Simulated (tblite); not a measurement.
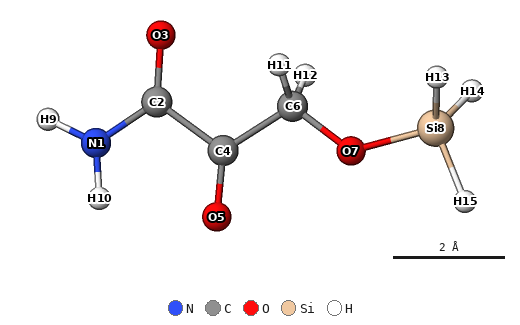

Fig. 1: The structure (ball-and-stick view, seen at a tilt; atoms are numbered from 1 in the order of the input). Bond lengths as drawn: C–C 1.50 to 1.54 Å, C–H 1.10 Å, C–N 1.34 Å, C–O 1.20 to 1.38 Å, H–N 1.01 Å, H–Si 1.45 to 1.47 Å and O–Si 1.62 Å.

**Run report: C3H7NO3Si, frequency calculation**

System: C3H7NO3Si, SMILES NC(=O)C(=O)CO[SiH3].
Method: GFN2-xTB harmonic vibrations, gas phase (tblite 0.8.0).

It belongs to a series of runs on one base structure; here: H on C replaced by CONH2.

Input file:
```
{"job": {"kind": "ir", "xc": "GFN2-xTB", "basis": "xTB"}, "charge": 0, "multiplicity": 1}
N     -2.990276    -0.438439     1.325417
C     -2.133990     0.036057     0.409197
O     -2.436245     0.665240    -0.581022
C     -0.675339    -0.317192     0.763089
O     -0.415452    -0.944763     1.757537
C      0.316348     0.198849    -0.243912
O      1.615305    -0.127198     0.093478
Si     2.999910     0.214802    -0.681593
H     -3.981097    -0.289086     1.234895
H     -2.619291    -0.950253     2.111462
H      0.174722     1.286893    -0.315676
H      0.033923    -0.214284    -1.223024
H      3.181011     1.664305    -0.806312
H      2.992219    -0.352087    -2.034045
H      3.933837    -0.424856     0.226148
```

The first line tells a small driver script what to run in tblite; the rest is the geometry in Å.

Command:
```bash
OMP_NUM_THREADS=1 python <driver script> task.json out
```

The program's output:
```
mode    cm-1     km/mol
  1      19.9      3.10
  2      54.4      4.64
  3      60.9     11.33
  4      88.2      2.06
  5     163.7      4.46
  6     220.5     19.65
  7     243.8      9.56
  8     335.8      5.18
  9     342.6      1.22
 10     439.4    281.62
 11     517.3      2.68
 12     579.4      2.75
 13     580.5     26.55
 14     601.8     78.12
 15     628.0     64.66
 16     654.9      1.12
 17     740.7    227.73
 18     785.0    102.53
 19     805.4    196.55
 20     837.9    247.65
 21     859.9    123.80
 22     915.3      2.29
 23    1025.8     89.78
 24    1057.1    125.16
 25    1184.8      5.20
 26    1186.0    202.75
 27    1266.7     26.73
 28    1311.4      3.82
 29    1415.8     45.52
 30    1422.1    100.24
 31    1771.3    580.23
 32    1774.8     52.26
 33    2216.3    395.47
 34    2249.7    184.01
 35    2372.0    230.76
 36    2863.6      9.96
 37    2897.1     26.27
 38    3433.3     39.13
 39    3517.0     23.75
```

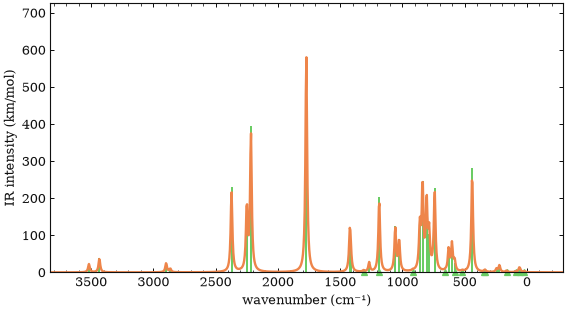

Fig. 2: Harmonic infrared spectrum, unscaled: sticks (degenerate modes added up, dark ones marked on the axis) with a Lorentzian envelope of 16 cm⁻¹ full width, scaled to the tallest stick. 39 modes from 20 to 3517 cm⁻¹, none imaginary. The strongest line is at 1771 cm⁻¹ (580 km/mol).

Summary:

- outcome: converged
- total energy: −731.2789 eV
- zero-point energy: 62.1010 kcal/mol
- hardware: 1 CPU thread, shared host
- wall time: 0.76 s
- peak memory: 0.18 GiB

Hardware used: one thread of Arm Neoverse N1. The machine was shared with other jobs.
